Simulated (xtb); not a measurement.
**C4H4Si (SMILES C#C[SiH2]C#C): GFN2-xTB**

We compute a geometry optimisation of C4H4Si. 

The results are computed with xtb 6.7.1.

7 further runs of the same task are left out: 7 set aside as unsound or not needed.

### Step 1. The structure to begin with

C4H4Si: 9 atoms, total charge 0, spin state singlet. As SMILES, `C#C[SiH2]C#C`. The shape is that of a PBE0-D4/def2-TZVP optimisation. The run starts from this shape.

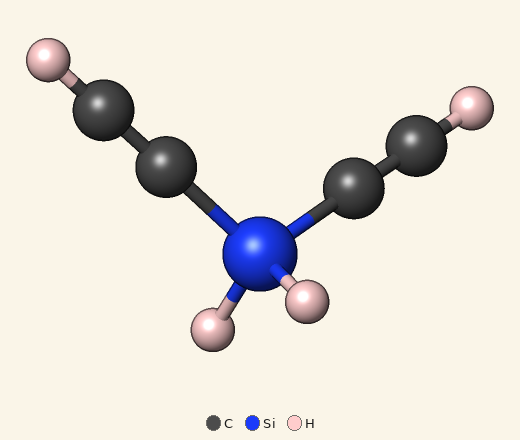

The structure, seen from a chosen angle (carbon dark grey, silicon blue, hydrogen pink).

### Step 2. A structure relaxation at GFN2-xTB

The input, .CHRG:

```
0
```

The input, .UHF:

```
0
```

The input, geom.xyz:

```xyz
9
start
C      1.986100    -0.068000     1.693000
C      1.245000    -0.318200     0.775800
Si     0.139500    -0.713800    -0.616400
C     -1.252900     0.459600    -0.648400
C     -2.180600     1.228700    -0.681700
H      2.639600     0.155600     2.505100
H      0.896100    -0.611400    -1.885800
H     -0.384600    -2.089300    -0.450100
H     -2.999800     1.910300    -0.708600
```

Started as:

```sh
$ xtb geom.xyz -o vtight --gfn 2 > geom.out 2> xtb.err
```

The log of the run:

```text
* xtb version 6.7.1
[...]
          :  # basis functions                  30          :
[...]
          :  # electrons                        24          :
[...]
          :  Hamiltonian                  GFN2-xTB          :
[...]
          :  net charge                          0          :
          :  unpaired electrons                  0          :
[...]
   *** convergence criteria satisfied after 13 iterations ***
[...]
   *** GEOMETRY OPTIMIZATION CONVERGED AFTER 13 ITERATIONS ***
[...]
   *** convergence criteria satisfied after 3 iterations ***
[...]
         ::                     SUMMARY                     ::
         :::::::::::::::::::::::::::::::::::::::::::::::::::::
         :: total energy             -12.168500307586 Eh    ::
         :: gradient norm              0.000040215878 Eh/a0 ::
         :: HOMO-LUMO gap              5.236626306454 eV    ::
         ::.................................................::
         :: SCC energy               -12.484736091575 Eh    ::
         :: -> isotropic ES            0.015540427267 Eh    ::
         :: -> anisotropic ES         -0.001455059505 Eh    ::
         :: -> anisotropic XC          0.020825516763 Eh    ::
         :: -> dispersion             -0.005316731698 Eh    ::
         :: repulsion energy           0.316235783989 Eh    ::
         :: add. restraining           0.000000000000 Eh    ::
         :: total charge              -0.000000000000 e     ::
         :::::::::::::::::::::::::::::::::::::::::::::::::::::
[...]
        12        2.0000           -0.4073142             -11.0836 (HOMO)
        13                         -0.2148717              -5.8470 (LUMO)
[...]
     #   Z          covCN         q      C6AA      α(0)
     1   6 C        1.910    -0.082    33.338     9.325
     2   6 C        1.861    -0.124    34.621     9.504
     3  14 Si       3.598     0.475    98.756    19.089
     4   6 C        1.861    -0.124    34.621     9.504
     5   6 C        1.910    -0.082    33.338     9.325
     6   1 H        0.928     0.068     2.112     2.272
     7   1 H        0.917    -0.099     5.535     3.680
     8   1 H        0.917    -0.099     5.535     3.680
     9   1 H        0.928     0.068     2.112     2.272
[...]
     #   Z sym  total        # sym  WBO       # sym  WBO       # sym  WBO
 ---------------------------------------------------------------------------
     1   6 C    3.975 --     2 C    2.925     6 H    0.968
     2   6 C    3.942 --     1 C    2.925     3 Si   0.917
     3  14 Si   3.742 --     4 C    0.917     2 C    0.917     7 H    0.880
                             8 H    0.880
     4   6 C    3.942 --     5 C    2.925     3 Si   0.917
     5   6 C    3.975 --     4 C    2.925     9 H    0.968
     6   1 H    0.995 --     1 C    0.968
     7   1 H    0.990 --     3 Si   0.880
     8   1 H    0.990 --     3 Si   0.880
     9   1 H    0.995 --     5 C    0.968
 ---------------------------------------------------------------------------
[...]
molecular dipole:
                 x           y           z       tot (Debye)
 q only:        0.020      -0.113      -0.096
   full:        0.011      -0.062      -0.053       0.210
molecular quadrupole (traceless):
[...]
          | TOTAL ENERGY              -12.168500307586 Eh   |
          | GRADIENT NORM               0.000040215878 Eh/α |
          | HOMO-LUMO GAP               5.236626306454 eV   |
           -------------------------------------------------
[...]
```

Standard error:

```text
normal termination of xtb
```

Run time: 0.23 s. Hardware: 1 thread of Intel Xeon at 2.50GHz (Skylake/Cascade Lake), shared host.

Steps, from the record of the run:

```tsv
step	energy from the first frame kept (eV)
0	0.0000
1	-0.0331
2	-0.0360
3	-0.0362
4	-0.0364
5	-0.0365
6	-0.0366
7	-0.0366
8	-0.0366
9	-0.0366
10	-0.0366
11	-0.0366
12	-0.0366
```

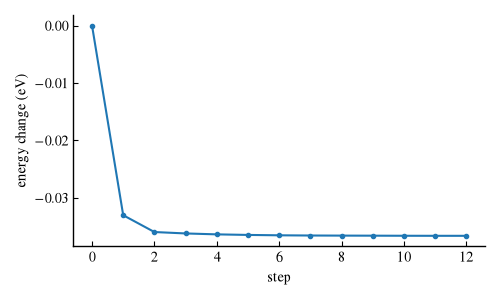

Energy along the run.

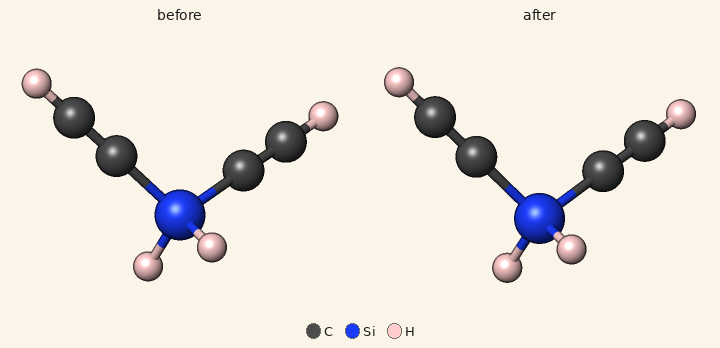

Before and after, at one scale.

After the run. Bond lengths: C1–C2 1.202 Å, C2–Si3 1.851 Å, Si3–C4 1.851 Å, C4–C5 1.202 Å, C1–H6 1.052 Å, Si3–H7 1.468 Å, Si3–H8 1.468 Å, C5–H9 1.052 Å. Angles: C1–C2–Si3 179.5°, C2–Si3–C4 106.8°, Si3–C4–C5 179.5°, C2–C1–H6 179.8°, C2–Si3–H7 109.3°, C2–Si3–H8 109.3°, C4–Si3–H7 109.3°, C4–Si3–H8 109.3°, C4–C5–H9 179.8°, H7–Si3–H8 112.7°.

### Step 3. Outcome

Level: GFN2-xTB.

| quantity | value |
| --- | --- |
| total energy at the end | -12.16850 Eh |
| dipole moment | 0.21 D |
| HOMO energy | -11.08 eV |
| LUMO energy | -5.85 eV |
| HOMO–LUMO gap | 5.24 eV |
| dispersion energy | -13.96 kJ/mol |
| mean polarisability (D4 model) | 68.7 bohr³ |

In words: At the final geometry: Bond lengths: C1–C2 1.202 Å, C2–Si3 1.851 Å, Si3–C4 1.851 Å, C4–C5 1.202 Å, C1–H6 1.052 Å, Si3–H7 1.468 Å, Si3–H8 1.468 Å, C5–H9 1.052 Å. Angles: C1–C2–Si3 179.5°, C2–Si3–C4 106.8°, Si3–C4–C5 179.5°, C2–C1–H6 179.8°, C2–Si3–H7 109.3°, C2–Si3–H8 109.3°, C4–Si3–H7 109.3°, C4–Si3–H8 109.3°, C4–C5–H9 179.8°, H7–Si3–H8 112.7°. The optimisation took 13 steps and changed the energy by -0.037 eV. Mulliken charges run from -0.12 on C2 to +0.47 on Si3.
